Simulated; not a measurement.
**C4H10BF: molecular dynamics**

Purpose: to follow the molecule's vibrations and see whether its bonds hold. The start is relaxed first. Runs: 168 steps of 0.5 fs at constant energy, with velocities drawn for 2000 K; 227 steps of 0.5 fs at constant energy (fourth-order Milne integrator), with velocities drawn for 300 K. SMILES of the start: CB(C)C(C)F.

Method: UKS PBE0-D4/STO-3G.

### 1 The system as given

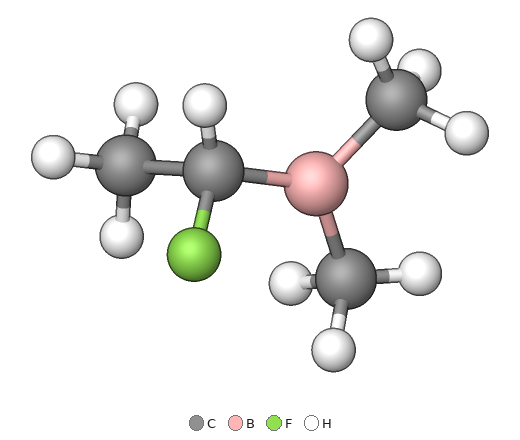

The starting structure, seen from a chosen angle (carbon grey, boron pink, fluorine green, hydrogen white).

Structure file:

```xyz
16

C    -0.2656   -1.1940    1.3191
B     0.4357   -0.2466    0.2333
C     1.7971   -0.7364   -0.3801
C    -0.1041    1.1791   -0.2078
C    -1.5137    0.9898   -0.9363
F    -0.3507    1.9739    0.9169
H    -1.2812   -1.4446    0.9193
H     0.3159   -2.0468    1.5127
H    -0.4416   -0.5596    2.2906
H     2.2332    0.0030   -1.0657
H     1.6721   -1.7068   -0.8646
H     2.5798   -0.8637    0.4748
H     0.4781    1.7102   -0.9058
H    -1.4237    0.3625   -1.7977
H    -2.2723    0.5337   -0.2341
H    -1.8820    2.0238   -1.2304
```

### 2 Relaxing the start

File input.yaml:

```yaml
crystal:
  periodic: [false, false, false]
  atoms:
    - { symbol: C, position_ang: [-0.2656, -1.194, 1.3191] }
    - { symbol: B, position_ang: [0.4357, -0.2466, 0.2333] }
    - { symbol: C, position_ang: [1.7971, -0.7364, -0.3801] }
    - { symbol: C, position_ang: [-0.1041, 1.1791, -0.2078] }
    - { symbol: C, position_ang: [-1.5137, 0.9898, -0.9363] }
    - { symbol: F, position_ang: [-0.3507, 1.9739, 0.9169] }
    - { symbol: H, position_ang: [-1.2812, -1.4446, 0.9193] }
    - { symbol: H, position_ang: [0.3159, -2.0468, 1.5127] }
    - { symbol: H, position_ang: [-0.4416, -0.5596, 2.2906] }
    - { symbol: H, position_ang: [2.2332, 0.003, -1.0657] }
    - { symbol: H, position_ang: [1.6721, -1.7068, -0.8646] }
    - { symbol: H, position_ang: [2.5798, -0.8637, 0.4748] }
    - { symbol: H, position_ang: [0.4781, 1.7102, -0.9058] }
    - { symbol: H, position_ang: [-1.4237, 0.3625, -1.7977] }
    - { symbol: H, position_ang: [-2.2723, 0.5337, -0.2341] }
    - { symbol: H, position_ang: [-1.882, 2.0238, -1.2304] }
magnetization:
  spin_polarized: true
basis:
  gaussian: { orbitals: STO-3G }
hamiltonian:
  xc: pbe0
  dispersion: d4
relax:
  f_tol: 0.02
  max_steps: 40
```

The run is started by

```bash
$ dft run input.yaml --threads 1 --pin off --max-ram 2048MiB --backend cpu --events-out ev --progress --plain --runs-dir out
```

What it wrote, cut to the lines that bear on the results:

```text
Warning: RAYON_NUM_THREADS=1 ignored (pool sized by the plan → 1); use --threads N
[...]
Functional definition: PBE0
[...]
610 factors; integrals over basis functions are off by at most 2.1e-5 eV
[...]
mean field -7597.14786422 eV, -279.1900344783 hartree, gradient 2.6e-5 eV, S^2 0.000000; 0 other end points of the search recorded, 0 dependent functions left out
[...]
reference -7597.14788459 eV, -279.1900352269 hartree; 24, 24 occupied and 16, 16 virtual orbitals, 610 factors
relax step   1: F+E_penalty+E_count = -7597.39710507 eV  Δ(F+E_penalty+E_count) = +0.000e0 eV  max|allowed force component| = 4.311e0 eV/Å  Δτ_max = 0.0000 Å  (23 SCF iters, accepted)
[...]
relax step   4: F+E_penalty+E_count = -7597.98615085 eV  Δ(F+E_penalty+E_count) = -1.289e-2 eV  max|allowed force component| = 1.193e-1 eV/Å  Δτ_max = 0.0519 Å  (25 SCF iters, accepted)
[...]
relax step   7: F+E_penalty+E_count = -7598.03328322 eV  Δ(F+E_penalty+E_count) = -1.959e-2 eV  max|allowed force component| = 4.315e-1 eV/Å  Δτ_max = 0.0424 Å  (25 SCF iters, accepted)
[...]
relax step  10: F+E_penalty+E_count = -7598.05701803 eV  Δ(F+E_penalty+E_count) = +5.588e-3 eV  max|allowed force component| = 3.479e-1 eV/Å  Δτ_max = 0.1967 Å  (25 SCF iters, rejected (line search))
[...]
relax step  13: F+E_penalty+E_count = -7598.06597502 eV  Δ(F+E_penalty+E_count) = -1.289e-3 eV  max|allowed force component| = 7.762e-2 eV/Å  Δτ_max = 0.0254 Å  (26 SCF iters, accepted)
[...]
Total energy: -7598.06657051 eV, -279.2237963116 hartree
Atom 0 at    -0.093542    -1.076495     1.617141 Å, force    -0.006260     0.007331     0.001392 eV/Å
Atom 1 at     0.384276    -0.250328     0.370675 Å, force     0.008546    -0.001836    -0.000178 eV/Å
Atom 2 at     1.478929    -0.807868    -0.609720 Å, force     0.010101    -0.006706    -0.000390 eV/Å
Atom 3 at    -0.287985     1.171513     0.080527 Å, force    -0.014732     0.007999    -0.006337 eV/Å
Atom 4 at    -1.219234     1.045871    -1.179454 Å, force     0.004520    -0.016592     0.007509 eV/Å
Atom 5 at    -1.025724     1.687053     1.166491 Å, force     0.006290    -0.002881    -0.007069 eV/Å
Atom 6 at    -1.029522    -1.588994     1.341868 Å, force     0.010104     0.001166     0.002083 eV/Å
Atom 7 at     0.614572    -1.846784     1.941396 Å, force    -0.004652     0.004969    -0.004326 eV/Å
Atom 8 at    -0.340091    -0.425858     2.465445 Å, force    -0.000305    -0.006834    -0.004262 eV/Å
Atom 9 at     1.614481    -0.215075    -1.520782 Å, force    -0.002523    -0.006096     0.008797 eV/Å
Atom 10 at     1.265977    -1.847029    -0.894130 Å, force     0.002100     0.005509     0.001651 eV/Å
Atom 11 at     2.443592    -0.832402    -0.079881 Å, force    -0.009182     0.001510    -0.006718 eV/Å
Atom 12 at     0.509744     1.904960    -0.196320 Å, force    -0.001811    -0.006321     0.005408 eV/Å
Atom 13 at    -0.635067     0.735470    -2.055081 Å, force    -0.010494     0.004290     0.011140 eV/Å
Atom 14 at    -2.014899     0.308897    -1.007460 Å, force     0.009872     0.012104    -0.007109 eV/Å
Atom 15 at    -1.688507     2.014568    -1.396518 Å, force    -0.001574     0.002390    -0.001590 eV/Å
Dipole moment:     0.107336    -0.135488    -0.165240 e Å
```

Run time: 79 s. Hardware: 1 thread of Arm Neoverse V1, shared host; peak memory 0.15 GiB.

Step by step:

| step | energy from step 1 (eV) | largest force component (eV/Å) |
| --- | --- | --- |
| 1 | 0.0000 | 4.3111 |
| 2 | -0.5386 | 0.5651 |
| 3 | -0.5762 | 0.3300 |
| 4 | -0.5890 | 0.1193 |
| 5 | -0.6065 | 0.2924 |
| 6 | -0.6166 | 0.5816 |
| 7 | -0.6362 | 0.4315 |
| 8 | -0.6624 | 0.0958 |
| 9 | -0.6655 | 0.0688 |
| 10x | -0.6599 | 0.3479 |
| 11 | -0.6665 | 0.1244 |
| 12 | -0.6676 | 0.1030 |
| 13 | -0.6689 | 0.0776 |
| 14 | -0.6692 | 0.0317 |
| 15 | -0.6694 | 0.0166 |

Step 1 is the start. 1 step was tried and not accepted (marked x).

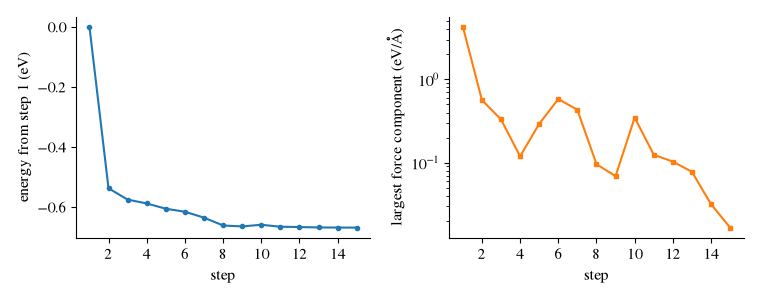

How energy and force went from step to step.

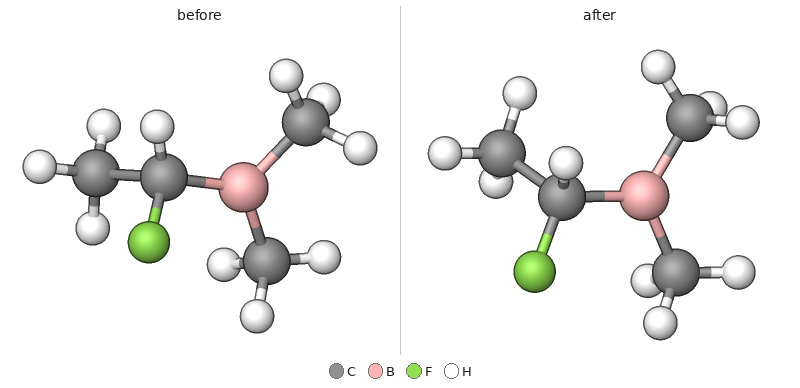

The structure before (left) and after (right), drawn at the same scale.

After: Bond lengths (14 of 15 bonds, heavy atoms first): C1–B2 1.570 Å, B2–C3 1.572 Å, B2–C4 1.599 Å, C4–C5 1.572 Å, C4–F6 1.410 Å, C1–H7 1.102 Å, C1–H8 1.095 Å, C1–H9 1.097 Å, C3–H10 1.095 Å, C3–H11 1.098 Å, C3–H12 1.101 Å, C4–H13 1.118 Å, C5–H14 1.097 Å, C5–H15 1.098 Å. Angles (14 of 27 angles, heavy atoms first): C1–B2–C3 121.4°, C1–B2–C4 118.9°, C3–B2–C4 119.7°, B2–C4–C5 108.9°, B2–C4–F6 113.9°, C5–C4–F6 109.7°, B2–C1–H7 107.8°, B2–C1–H8 114.1°, B2–C1–H9 111.7°, B2–C3–H10 114.4°, B2–C3–H11 111.2°, B2–C3–H12 108.5°, B2–C4–H13 109.2°, C5–C4–H13 106.1°.

### 3 Run 1

168 steps of 0.5 fs at constant energy, with velocities drawn for 2000 K, from the relaxed start.

File input.yaml:

```yaml
crystal:
  periodic: [false, false, false]
  atoms:
    - { symbol: C, position_ang: [-0.093542, -1.076495, 1.617141] }
    - { symbol: B, position_ang: [0.384276, -0.250328, 0.370675] }
    - { symbol: C, position_ang: [1.478929, -0.807868, -0.60972] }
    - { symbol: C, position_ang: [-0.287985, 1.171513, 0.080527] }
    - { symbol: C, position_ang: [-1.219234, 1.045871, -1.179454] }
    - { symbol: F, position_ang: [-1.025724, 1.687053, 1.166491] }
    - { symbol: H, position_ang: [-1.029522, -1.588994, 1.341868] }
    - { symbol: H, position_ang: [0.614572, -1.846784, 1.941396] }
    - { symbol: H, position_ang: [-0.340091, -0.425858, 2.465445] }
    - { symbol: H, position_ang: [1.614481, -0.215075, -1.520782] }
    - { symbol: H, position_ang: [1.265977, -1.847029, -0.89413] }
    - { symbol: H, position_ang: [2.443592, -0.832402, -0.079881] }
    - { symbol: H, position_ang: [0.509744, 1.90496, -0.19632] }
    - { symbol: H, position_ang: [-0.635067, 0.73547, -2.055081] }
    - { symbol: H, position_ang: [-2.014899, 0.308897, -1.00746] }
    - { symbol: H, position_ang: [-1.688507, 2.014568, -1.396518] }
magnetization:
  spin_polarized: true
basis:
  gaussian: { orbitals: STO-3G }
hamiltonian:
  xc: pbe0
  dispersion: d4
md:
  timestep: 0.5
  n_steps: 168
  ensemble: nve
  temperature: 2000.0
  initial_velocities: maxwell_boltzmann
  seed: 300067
```

The run is started by

```bash
$ dft run input.yaml --threads 1 --pin off --max-ram 2048MiB --backend cpu --events-out ev --progress --plain --runs-dir out
```

What it wrote, cut to the lines that bear on the results:

```text
Warning: RAYON_NUM_THREADS=1 ignored (pool sized by the plan → 1); use --threads N
[...]
Functional definition: PBE0
[...]
612 factors; integrals over basis functions are off by at most 1.9e-5 eV
[...]
mean field -7597.81595353 eV, -279.2145863076 hartree, gradient 1.7e-5 eV, S^2 0.000000; 0 other end points of the search recorded, 0 dependent functions left out
[...]
reference -7597.81597436 eV, -279.2145870730 hartree; 24, 24 occupied and 16, 16 virtual orbitals, 612 factors
md step     0: t =     0.00 fs  T =  2000.0 K  F+E_penalty+E_count = -7598.06655491 eV  E_kin = 3.619280 eV  conserved = -7594.44727494 eV  (23 SCF iters)
[...]
md step    21: t =    10.50 fs  T =  1528.9 K  F+E_penalty+E_count = -7597.20959487 eV  E_kin = 2.766793 eV  conserved = -7594.44280205 eV  (26 SCF iters, 3 dispersion substeps)
[...]
md step    42: t =    21.00 fs  T =  1474.4 K  F+E_penalty+E_count = -7597.10401598 eV  E_kin = 2.668139 eV  conserved = -7594.43587662 eV  (26 SCF iters, 3 dispersion substeps)
[...]
md step    63: t =    31.50 fs  T =  1334.6 K  F+E_penalty+E_count = -7596.84646462 eV  E_kin = 2.415182 eV  conserved = -7594.43128283 eV  (26 SCF iters, 3 dispersion substeps)
[...]
md step    82: t =    41.00 fs  T =  1302.6 K  F+E_penalty+E_count = -7596.78990288 eV  E_kin = 2.357316 eV  conserved = -7594.43258736 eV  (26 SCF iters, 3 dispersion substeps)
md step    83: t =    41.50 fs  T =  1231.1 K  F+E_penalty+E_count = -7596.65853799 eV  E_kin = 2.227780 eV  conserved = -7594.43075789 eV  (26 SCF iters, 3 dispersion substeps)
```

### 4 The log goes on: dynamics from the start

The log, continued, cut to the lines that bear on the results:

```text
md step    84: t =    42.00 fs  T =  1153.9 K  F+E_penalty+E_count = -7596.51825304 eV  E_kin = 2.088227 eV  conserved = -7594.43002645 eV  (26 SCF iters, 3 dispersion substeps)
[...]
md step   105: t =    52.50 fs  T =  1117.1 K  F+E_penalty+E_count = -7596.45505142 eV  E_kin = 2.021589 eV  conserved = -7594.43346286 eV  (26 SCF iters, 3 dispersion substeps)
[...]
md step   126: t =    63.00 fs  T =  1061.0 K  F+E_penalty+E_count = -7596.35304239 eV  E_kin = 1.919995 eV  conserved = -7594.43304748 eV  (26 SCF iters, 3 dispersion substeps)
[...]
md step   147: t =    73.50 fs  T =  1064.4 K  F+E_penalty+E_count = -7596.35473989 eV  E_kin = 1.926259 eV  conserved = -7594.42848069 eV  (26 SCF iters, 3 dispersion substeps)
[...]
Atom 6 at     0.250014    -0.957477     2.086885 Å, force    -1.492270    -1.133739    -0.773210 eV/Å
Atom 7 at    -1.472008    -0.823284     1.374163 Å, force     1.401262    -0.941277    -0.153458 eV/Å
Atom 8 at    -0.386171    -2.414054     0.917069 Å, force    -0.180959     3.763299     1.278545 eV/Å
Atom 9 at     2.110098    -1.607141    -0.550026 Å, force    -0.011920     1.032283     1.755769 eV/Å
Atom 10 at     2.366984    -0.040916     0.501072 Å, force     1.925130    -0.068992     1.756532 eV/Å
Atom 11 at     2.117961    -0.017442    -1.149118 Å, force    -0.925588     0.490767     0.107261 eV/Å
Atom 12 at     0.269041     1.725151    -0.482781 Å, force     2.808547     2.373480    -2.456086 eV/Å
Atom 13 at    -0.866788     0.361380    -1.850523 Å, force    -2.455139     0.357654     0.982864 eV/Å
Atom 14 at    -2.267810     0.180244    -0.501052 Å, force    -0.286371    -1.369360    -0.286967 eV/Å
Atom 15 at    -2.029887     1.758991    -1.194173 Å, force     0.826622    -1.218932    -0.556368 eV/Å
Dipole moment:     0.116287    -0.186957    -0.083585 e Å
```

Wall time 14 min (1 thread of Arm Neoverse V1, shared host); peak memory 0.15 GiB.

### 5 Frames and traces

The trajectory, every 7 steps (energies from step 0):

| time (fs) | T (K) | potential energy change (meV/atom) | total energy change (meV/atom) |
| --- | --- | --- | --- |
| 0.0 | 2000 | 0.0 | 0.00 |
| 3.5 | 974 | 117.4 | 1.36 |
| 7.0 | 1018 | 112.0 | 0.88 |
| 10.5 | 1529 | 53.6 | 0.28 |
| 14.0 | 801 | 136.9 | 1.30 |
| 17.5 | 1027 | 111.2 | 1.09 |
| 21.0 | 1474 | 60.2 | 0.71 |
| 24.5 | 958 | 119.2 | 1.27 |
| 28.0 | 1072 | 106.4 | 1.45 |
| 31.5 | 1335 | 76.3 | 1.00 |
| 35.0 | 979 | 116.6 | 1.17 |
| 38.5 | 1004 | 114.2 | 1.58 |
| 42.0 | 1154 | 96.8 | 1.08 |
| 45.5 | 1146 | 97.6 | 1.02 |
| 49.0 | 1217 | 89.5 | 0.97 |
| 52.5 | 1117 | 100.7 | 0.86 |
| 56.0 | 963 | 118.2 | 0.87 |
| 59.5 | 948 | 119.8 | 0.82 |
| 63.0 | 1061 | 107.1 | 0.89 |
| 66.5 | 1203 | 91.0 | 0.90 |
| 70.0 | 1075 | 105.9 | 1.36 |
| 73.5 | 1064 | 107.0 | 1.17 |
| 77.0 | 1178 | 93.9 | 0.98 |
| 80.5 | 790 | 138.7 | 1.89 |
| 84.0 | 904 | 125.3 | 1.41 |

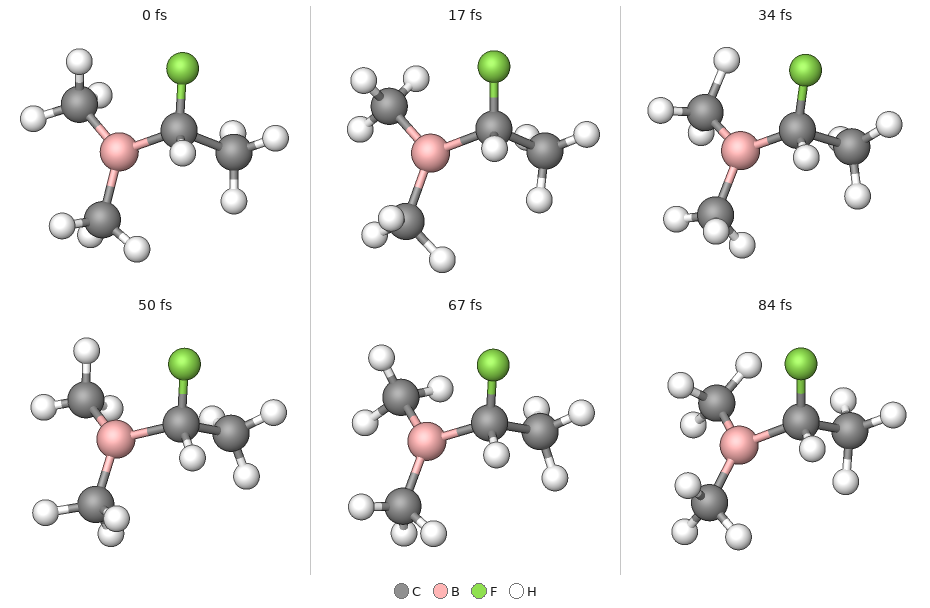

The system at six times, viewed from a chosen angle. Sticks join atoms within a bonding distance in each frame.

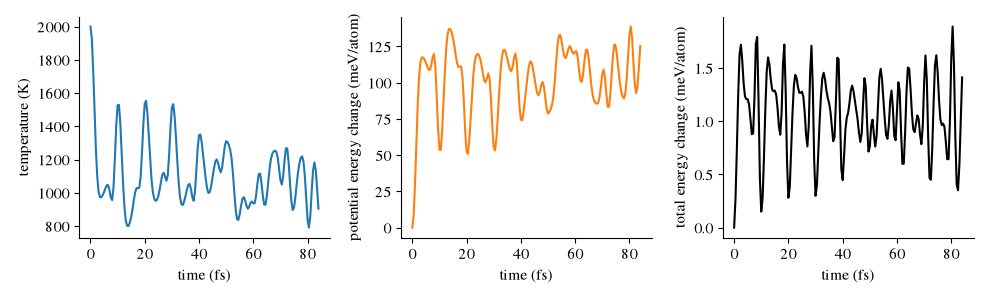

Traces against time; each panel has its own scale.

### 6 Frames from the trajectory

Extended XYZ, with forces in eV/Å:

```xyz
16
time_fs=14.0 T=801 dE=2.1911
C    -0.128   -1.208    1.587   -4.307    0.273   -2.246
B     0.344   -0.287    0.319    0.653    0.625    0.447
C     1.616   -0.855   -0.560   -3.123    0.840   -1.010
C    -0.330    1.303    0.046   -0.606   -3.759    1.951
C    -1.310    0.983   -1.186    2.984    1.185    1.378
F    -0.995    1.808    1.206   -0.074   -0.573   -0.836
H    -1.420   -1.292    1.473    4.809    0.518    0.960
H     0.224   -2.266    1.452   -0.002    1.032    0.706
H     0.169   -0.714    2.554   -0.546   -0.812   -0.698
H     1.589   -0.589   -1.624   -0.237    0.795   -0.007
H     1.694   -1.948   -0.658    0.707    0.203    1.394
H     2.398   -0.243   -0.130    1.355   -0.657    0.374
H     0.427    2.042   -0.148    1.145    0.807   -1.183
H    -0.577    0.661   -1.934   -0.224    0.662   -0.842
H    -1.740    0.012   -0.902   -1.911    0.913   -0.260
H    -1.795    1.976   -1.434   -0.623   -2.054   -0.128
16
time_fs=28.0 T=1072 dE=1.7026
C    -0.216   -1.232    1.395    8.165   -1.688   -0.863
B     0.368   -0.244    0.355   -0.731   -0.556    0.092
C     1.593   -0.749   -0.462    2.794    0.689   -1.197
C    -0.312    1.143    0.126    1.222    3.500   -3.638
C    -1.303    0.924   -1.119   -1.610   -0.650   -0.418
F    -0.953    1.879    1.169    0.723   -1.069   -0.987
H    -1.017   -0.989    1.872   -6.992    1.802    3.158
H    -0.147   -2.295    1.164   -0.402   -0.104   -0.454
H     0.566   -1.155    2.236   -0.734   -0.019   -1.117
H     1.488   -0.820   -1.608   -0.191   -0.268    2.072
H     1.939   -1.679    0.013   -0.365   -0.512   -0.900
H     2.546   -0.120   -0.342   -1.750   -0.155   -0.117
H     0.468    1.849   -0.520   -1.618   -1.285    2.617
H    -0.894    0.798   -2.127    1.212   -0.215    0.372
H    -2.045    0.130   -1.048    0.263   -0.943    0.730
H    -1.987    1.742   -1.295    0.016    1.477    0.648
16
time_fs=42.0 T=1154 dE=1.5483
C    -0.235   -1.285    1.361   -5.339    3.428    0.561
B     0.356   -0.244    0.366    0.670   -0.094    2.500
C     1.639   -0.649   -0.350    1.776   -0.668    1.649
C    -0.293    1.155    0.044   -1.295   -1.686    1.295
C    -1.361    0.886   -1.019   -2.348    1.663   -0.515
F    -0.883    1.857    1.073   -0.937    0.453    2.126
H    -1.099   -0.779    2.078    2.919   -1.910   -2.099
H    -0.750   -1.995    0.709   -0.442   -0.434   -0.034
H     0.464   -1.834    1.896    1.888   -1.236    1.685
H     1.133   -0.917   -1.237   -0.147   -1.754   -2.359
H     2.324   -1.423    0.115   -1.573    0.467   -0.911
H     2.282    0.135   -0.660    0.741    1.525   -0.289
H     0.486    1.779   -0.274    1.982    1.748   -1.991
H    -0.768    0.825   -1.942   -1.111   -0.501   -0.590
H    -2.079    0.060   -0.771    1.434   -0.125   -0.522
H    -2.115    1.760   -1.024    1.782   -0.876   -0.507
16
time_fs=56.0 T=963 dE=1.8910
C    -0.400   -1.359    1.365    1.612   -1.927   -0.522
B     0.439   -0.246    0.535   -0.459    0.140   -3.568
C     1.733   -0.567   -0.402   -1.445   -1.135   -0.035
C    -0.219    1.204   -0.037   -1.722   -0.446    1.378
C    -1.470    0.868   -1.049    2.667    0.111    0.467
F    -0.849    1.857    1.093    0.656   -0.060   -1.128
H    -0.840   -0.968    2.291    0.258   -0.026    0.311
H    -1.335   -1.623    0.732    1.939    0.000    0.863
H     0.308   -2.352    1.614   -2.789    3.232   -0.893
H     1.606   -1.436   -1.153   -0.755    2.154    0.554
H     2.460   -1.093    0.184    1.601    0.483    1.067
H     2.062    0.409   -0.843    0.373   -1.507    0.042
H     0.438    1.939   -0.601    0.037   -0.698    0.803
H    -1.139    0.521   -2.079   -0.409    1.078    1.202
H    -1.864   -0.009   -0.558   -1.582   -0.186   -0.011
H    -2.090    1.800   -0.999    0.018   -1.213   -0.528
16
time_fs=70.0 T=1075 dE=1.6948
C    -0.450   -1.293    1.294    1.151    5.603    0.333
B     0.417   -0.252    0.363   -0.313   -1.723    2.220
C     1.821   -0.532   -0.329    0.764    0.148    1.385
C    -0.322    1.102    0.056    2.834    1.649   -3.530
C    -1.472    0.817   -0.963   -1.293   -0.875   -0.698
F    -0.790    1.877    1.085   -0.591    0.490    1.469
H    -0.427   -1.128    2.381   -0.049    0.792   -0.283
H    -1.446   -1.270    0.964   -2.205    0.578   -0.324
H    -0.208   -2.240    1.218    2.290   -6.245   -0.890
H     1.722   -1.489   -0.810    0.198   -0.996   -0.556
H     2.771   -0.611    0.333   -2.105    0.300   -0.921
H     2.002    0.214   -1.106    0.280    0.155   -0.076
H     0.541    1.746   -0.543   -2.580   -1.149    1.255
H    -1.210    0.564   -1.953    2.226   -0.971   -1.645
H    -2.219    0.007   -0.799    0.459    0.712    1.257
H    -2.000    1.698   -1.257   -1.064    1.529    1.003
16
time_fs=84.0 T=904 dE=2.0053
C    -0.425   -1.214    1.164   -0.852   -4.379    2.421
B     0.374   -0.346    0.296   -0.205    3.135   -2.493
C     1.816   -0.559   -0.236   -0.474   -1.692   -3.305
C    -0.367    1.093    0.011   -0.915   -1.246    3.208
C    -1.506    0.775   -0.978    1.111    2.158   -1.063
F    -0.757    1.894    1.146   -0.275   -1.261   -0.424
H     0.250   -0.958    2.087   -1.492   -1.134   -0.773
H    -1.472   -0.823    1.374    1.401   -0.941   -0.153
H    -0.386   -2.414    0.917   -0.181    3.763    1.278
H     2.110   -1.607   -0.550   -0.012    1.032    1.756
H     2.367   -0.041    0.501    1.925   -0.069    1.756
H     2.118   -0.017   -1.149   -0.926    0.491    0.107
H     0.269    1.725   -0.483    2.808    2.373   -2.456
H    -0.867    0.361   -1.851   -2.455    0.358    0.983
H    -2.268    0.180   -0.501   -0.286   -1.369   -0.287
H    -2.030    1.759   -1.194    0.827   -1.219   -0.556
```

On run 1: The temperature starts at 2000 K and averages 1071 K in the second half, where it ranges from 790 to 1310 K. About half is expected from a start at a minimum: kinetic energy passes into potential energy until both shares match. The total energy strays from its start by at most 1.89 meV/atom, 1.5 % of the mean kinetic energy, which is good for a step of 0.5 fs. No bond forms or breaks.

(Continued in part 2 of 2.)
